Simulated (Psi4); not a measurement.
## Run report: CH₅Si, property calculation (part 1 of 2)

The run: property calculation of CH₅Si, multiplicity 2, SMILES C[SiH2]. Method and program: XLYP/pcseg-2, UKS, dispersion D3(BJ) (Psi4 1.11).

The geometry comes from this level: PBE0-D4/def2-TZVP.

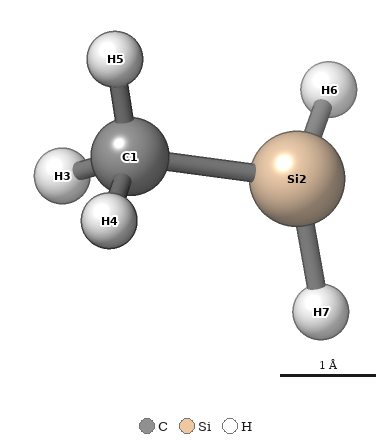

Figure 1. The structure (ball-and-stick view, seen at a tilt; atoms are numbered from 1 in the order of the input). Bond lengths as drawn: C–H 1.09 Å, C–Si 1.87 Å and H–Si 1.49 Å.

Input (input.inp)
```
memory 1.6 GB

molecule system {
  0 2
  C     -0.23168042    -1.51782802     0.17990193
  Si     0.33296974     1.95548859     0.59337400
  H     -0.38701591    -1.99347209    -1.82660927
  H      1.32129651    -2.61405815     0.98171272
  H     -1.97873223    -2.09324963     1.11399355
  H     -1.79807441     3.48919032    -0.42651119
  H      2.74123672     2.77411795    -0.61605072
  units au
}

set globals {
  reference uks
  scf_type pk
  puream false
  damping_percentage 40
  maxiter 100
}

e_tot, wfn = energy("xlyp-d3bj2b/pcseg-2", return_wfn=True)
oeprop(wfn, "WIBERG_LOWDIN_INDICES", "QUADRUPOLE", "DIPOLE", title="XLYP-D3BJ2B")
print_variables()
```

Command:
```bash
psi4 -n 1 input.inp input.out
```

What the program printed
```
Psi4 1.11 release

   => Loading Basis Set <=

    Name: PCSEG-2
    Role: ORBITAL
    Keyword: BASIS

   => XLYP-D3(BJ): Empirical Dispersion <=

        s6 =       1.000000
        s8 =       1.566900
        a1 =       0.080900
        a2 =       5.316600

         ---------------------------------------------------------
                                   SCF
                              UKS Reference
                        1 Threads,   1525 MiB Core
         ---------------------------------------------------------

  ==> Geometry <==

    Molecular point group: c1
    Full point group: C1

    Geometry (in Bohr), charge = 0, multiplicity = 2:

       Center              X                  Y                   Z               Mass
    ------------   -----------------  -----------------  -----------------  -----------------
         C           -0.374589954704    -2.318736322577    -0.219513078434    12.000000000000
         SI           0.190060205296     1.154580287423     0.193958991566    27.976926534650
         H           -0.529925444704    -2.794380392577    -2.226024278434     1.007825032230
         H            1.178386975296    -3.414966452577     0.582297711566     1.007825032230
         H           -2.121641764704    -2.894157932577     0.714578541566     1.007825032230
         H           -1.940983944704     2.688282017423    -0.825926198434     1.007825032230
         H            2.598327185296     1.973209647423    -1.015465728434     1.007825032230

  Running in c1 symmetry.

  Rotational constants: A =      2.43780  B =      0.39214  C =      0.37297 [cm^-1]
  Rotational constants: A =  73083.40448  B =  11756.09878  C =  11181.40587 [MHz]
  Nuclear repulsion =   55.683077169544077

  Charge       = 0
  Multiplicity = 2
  Electrons    = 25
  Nalpha       = 13
  Nbeta        = 12

  ==> Algorithm <==

  SCF Algorithm Type is PK.
  DIIS enabled.
  MOM disabled.
  Fractional occupation disabled.
  Guess Type is SAD.
  Energy threshold   = 1.00e-06
  Density threshold  = 1.00e-06
  Integral threshold = 1.00e-12

  ==> Primary Basis <==

  Basis Set: PCSEG-2
    Blend: PCSEG-2
    Number of shells: 52
    Number of basis functions: 149
    Number of Cartesian functions: 149
    Spherical Harmonics?: false
    Max angular momentum: 3

  ==> DFT Potential <==

   => LibXC <=

    Version 7.1.2

   => Composite Functional: XLYP-D3BJ2B <=

    XLYP-d3bj2b GGA Exchange-Correlation Functional

    Deriv               =              1
    GGA                 =           TRUE
    Meta                =          FALSE

    Exchange Hybrid     =          FALSE
    MP2 Hybrid          =          FALSE

   => Exchange Functionals <=

    -0.0690   Slater exchange
    0.7220         Becke 88

   => Correlation Functionals <=

    1.0000   Lee, Yang & Parr

   => LibXC Density Thresholds  <==

    XC_GGA_XC_XLYP:  1.00E-15

   => Molecular Quadrature <=

    Radial Scheme          =       TREUTLER
    Pruning Scheme         =           NONE
    Nuclear Scheme         =       TREUTLER

    Blocking Scheme        =         OCTREE
    BS radius alpha        =              1
    Pruning alpha          =              1
    Radial Points          =             75
    Spherical Points       =            302
    Total Points           =         152743
    Total Blocks           =           1204
    Max Points             =            254
    Max Functions          =            149
    Weights Tolerance      =       1.00E-15

  ==> Integral Setup <==

  Using integral reordering PK algorithm.
  Sizing the integral batches needed.
  Building batch lookup table.
   Calculation information:
      Number of atoms:                   7
      Number of AO shells:              52
      Number of primitives:             94
      Number of atomic orbitals:       149
      Number of basis functions:       149

      Integral cutoff                 1.00e-12
      Number of threads:                 1

	Batch   1 pq = [       0,   11175] index = [             0,62445900] size =     62445900
  Task number: 3
  Buffer size: 30375000
  Buffer per thread: 2
  We computed 1021125 shell quartets total.
  Whereas there are 950131 unique shell quartets.
     7.47 percent of shell quartets recomputed by reordering.

  ==> DiskJK: Disk-Based J/K Matrices <==

    J tasked:                  Yes
    K tasked:                   No
    wK tasked:                  No
    Memory [MiB]:             1029
    Schwarz Cutoff:          1E-12

  Cached 20.0% of DFT collocation blocks in 0.107 [GiB].

  Minimum eigenvalue in the overlap matrix is 8.6216458568E-04.
  Reciprocal condition number of the overlap matrix is 7.9109743889E-05.
    Using symmetric orthogonalization.

  ==> Pre-Iterations <==

  SCF Guess: Superposition of Atomic Densities via on-the-fly atomic UHF (no occupation information).

   -------------------------
    Irrep   Nso     Nmo
   -------------------------
     A        149     149
   -------------------------
    Total     149     149
   -------------------------

  ==> Iterations <==

                        Total Energy        Delta E     RMS |[F,P]|

   @UKS iter SAD:  -330.18374069936851   -3.30184e+02   0.00000e+00
   @UKS iter   1:  -330.25188528704786   -6.81446e-02   6.55656e-03 ADIIS/DIIS
   @UKS iter   2:  -329.29599423867182    9.55891e-01   9.15424e-03 ADIIS/DIIS/DAMP=40%
   @UKS iter   3:  -328.14831903890081    1.14768e+00   9.34507e-04 ADIIS/DIIS/DAMP=40%
   @UKS iter   4:  -330.13348096383862   -1.98516e+00   2.93357e-03 ADIIS/DIIS/DAMP=40%
   @UKS iter   5:  -330.37656454025552   -2.43084e-01   1.69442e-03 ADIIS/DIIS/DAMP=40%
   @UKS iter   6:  -330.38128031367080   -4.71577e-03   1.18417e-03 ADIIS/DIIS/DAMP=40%
   @UKS iter   7:  -330.55642786626720   -1.75148e-01   8.52499e-04 ADIIS/DIIS/DAMP=40%
   @UKS iter   8:  -330.60736426651840   -5.09364e-02   6.04401e-04 ADIIS/DIIS/DAMP=40%
   @UKS iter   9:  -330.63995363918320   -3.25894e-02   4.05804e-04 ADIIS/DIIS/DAMP=40%
   @UKS iter  10:  -330.66596888226383   -2.60152e-02   2.54143e-04 ADIIS/DIIS/DAMP=40%
   @UKS iter  11:  -330.67917382907768   -1.32049e-02   1.20111e-04 ADIIS/DIIS/DAMP=40%
   @UKS iter  12:  -330.69738876025792   -1.82149e-02   6.94068e-05 DIIS/DAMP=40%
   @UKS iter  13:  -330.70707759777423   -9.68884e-03   3.69115e-05 DIIS/DAMP=40%
   @UKS iter  14:  -330.71215696369973   -5.07937e-03   1.08181e-05 DIIS/DAMP=40%
   @UKS iter  15:  -330.71667065208675   -4.51369e-03   5.63762e-06 DIIS/DAMP=40%
   @UKS iter  16:  -330.71871532145786   -2.04467e-03   2.64452e-06 DIIS/DAMP=40%
   @UKS iter  17:  -330.71952853140436   -8.13210e-04   2.80190e-07 DIIS/DAMP=40%
   @UKS iter  18:  -330.72021623770240   -6.87706e-04   1.01147e-06 DIIS/DAMP=40%
   @UKS iter  19:  -330.72016459809106    5.16396e-05   1.49920e-07 DIIS/DAMP=40%
   @UKS iter  20:  -330.72034760450788   -1.83006e-04   2.35915e-07 DIIS/DAMP=40%
   @UKS iter  21:  -330.72030372383091    4.38807e-05   1.00002e-07 DIIS/DAMP=40%
   @UKS iter  22:  -330.72033240234305   -2.86785e-05   2.86156e-08 DIIS/DAMP=40%
   @UKS iter  23:  -330.72034460976369   -1.22074e-05   8.54480e-08 DIIS/DAMP=40%
   @UKS iter  24:  -330.72033443611178    1.01737e-05   1.27873e-08 DIIS/DAMP=40%
   @UKS iter  25:  -330.72033997410080   -5.53799e-06   1.10104e-08 DIIS/DAMP=40%
   @UKS iter  26:  -330.72034155248150   -1.57838e-06   1.02564e-08 DIIS/DAMP=40%
   @UKS iter  27:  -330.72034164119663   -8.87151e-08   3.75377e-09 DIIS/DAMP=40%
  Energy and wave function converged.

  ==> Post-Iterations <==

   Electrons on quadrature grid:
      Nalpha   =   13.0000002088 ; deviation = 2.088e-07
      Nbeta    =   12.0000041534 ; deviation = 4.153e-06
      Ntotal   =   25.0000043622 ; deviation = 4.362e-06

   @Spin Contamination Metric:   1.492246913E-03
   @S^2 Expected:                7.500000000E-01
   @S^2 Observed:                7.514922469E-01
   @S   Expected:                5.000000000E-01
   @S   Observed:                5.000000000E-01

    Orbital Energies [Eh]
    ---------------------

    Alpha Occupied:

       1A    -65.472959     2A     -9.913401     3A     -5.051803
       4A     -3.471772     5A     -3.466643     6A     -3.466265
       7A     -0.635715     8A     -0.454258     9A     -0.370974
      10A     -0.369075    11A     -0.299407    12A     -0.293352
      13A     -0.170909

    Alpha Virtual:

      14A     -0.016084    15A      0.016564    16A      0.026208
      17A      0.038574    18A      0.048693    19A      0.049035
      20A      0.105954    21A      0.126892    22A      0.130068
      23A      0.130711    24A      0.143062    25A      0.160906
      26A      0.235461    27A      0.246020    28A      0.304558
      29A      0.309938    30A      0.312218    31A      0.342027
      32A      0.406576    33A      0.409685    34A      0.426190
      35A      0.527444    36A      0.583480    37A      0.632199
      38A      0.676302    39A      0.696387    40A      0.770179
      41A      0.800752    42A      0.810587    43A      0.843437
      44A      0.882294    45A      0.897066    46A      0.928819
      47A      0.950487    48A      0.965722    49A      0.985686
      50A      1.014094    51A      1.024662    52A      1.027279
      53A      1.067342    54A      1.103235    55A      1.123554
      56A      1.227675    57A      1.253493    58A      1.346913
      59A      1.395617    60A      1.416877    61A      1.456182
      62A      1.484261    63A      1.504095    64A      1.525838
      65A      1.655654    66A      1.693359    67A      1.721928
      68A      1.739667    69A      1.773697    70A      1.817897
      71A      1.855878    72A      1.913871    73A      1.953283
      74A      2.028765    75A      2.130266    76A      2.147366
      77A      2.319561    78A      2.819852    79A      2.901448
      80A      2.902415    81A      3.040305    82A      3.041895
      83A      3.125638    84A      3.190552    85A      3.193787
      86A      3.206322    87A      3.240555    88A      3.333186
      89A      3.349795    90A      3.433073    91A      3.505756
      92A      3.581945    93A      3.595199    94A      3.730678
      95A      3.746856    96A      3.747552    97A      3.769329
      98A      3.792677    99A      3.796821   100A      3.849206
     101A      3.867506   102A      4.003209   103A      4.023195
     104A      4.034788   105A      4.051926   106A      4.083276
     107A      4.085642   108A      4.125812   109A      4.159861
     110A      4.172682   111A      4.282298   112A      4.301567
     113A      4.355846   114A      4.384074   115A      4.385644
     116A      4.453589   117A      4.476558   118A      4.478296
     119A      4.480188   120A      4.535008   121A      4.537389
     122A      4.542704   123A      4.574492   124A      4.612123
     125A      4.636893   126A      4.787656   127A      4.923745
     128A      4.954919   129A      5.057745   130A      5.066168
     131A      5.236512   132A      5.298124   133A      5.299744
     134A      5.310305   135A      5.425148   136A      5.607813
     137A      5.666044   138A      5.672059   139A      5.700633
     140A      5.787772   141A      5.845737   142A      5.848686
     143A      5.916378   144A      6.302537   145A      7.389567
     146A      7.405069   147A      9.916030   148A     12.223447
     149A     56.975275

    Beta Occupied:

       1A    -65.470145     2A     -9.912898     3A     -5.048682
       4A     -3.464592     5A     -3.464372     6A     -3.463952
       7A     -0.633149     8A     -0.440884     9A     -0.369939
      10A     -0.365153    11A     -0.294164    12A     -0.289108

    Beta Virtual:
```

Time and hardware: the Psi4 run behind this (7 atoms in its input) took 40 s on one thread of Intel Xeon Platinum 8581C (Emerald Rapids). The host was shared with other jobs.
